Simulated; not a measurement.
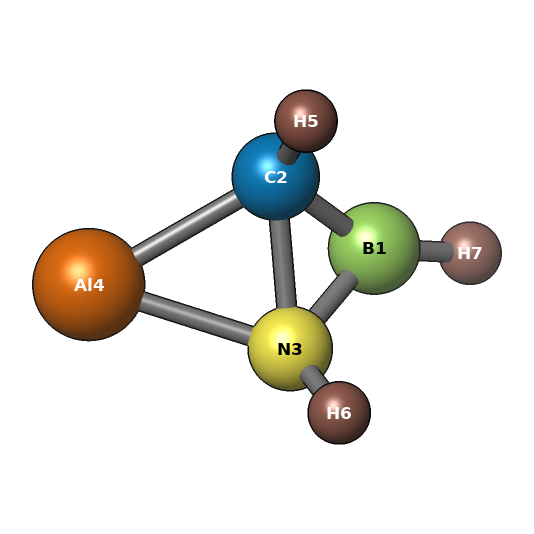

Numbered structure. The geometry was computed by an optimisation with PBE0-D4/def2-TZVP. No frequency run is at hand to confirm it as a minimum.

List the bonds and their lengths.

```json
{"bond": "B1–C2", "length (Å)": "1.460"}
{"bond": "B1–N3", "length (Å)": "1.455"}
{"bond": "B1–H7", "length (Å)": "1.183"}
{"bond": "C2–N3", "length (Å)": "1.632"}
{"bond": "C2–Al4", "length (Å)": "2.050"}
{"bond": "C2–H5", "length (Å)": "1.087"}
{"bond": "N3–Al4", "length (Å)": "1.996"}
{"bond": "N3–H6", "length (Å)": "1.016"}
```

Run time: the PBE0-D4/def2-TZVP run behind this (7 atoms in its input) took 20 s on 2 threads of Arm Neoverse V2. The host was shared, and the program was a development build.
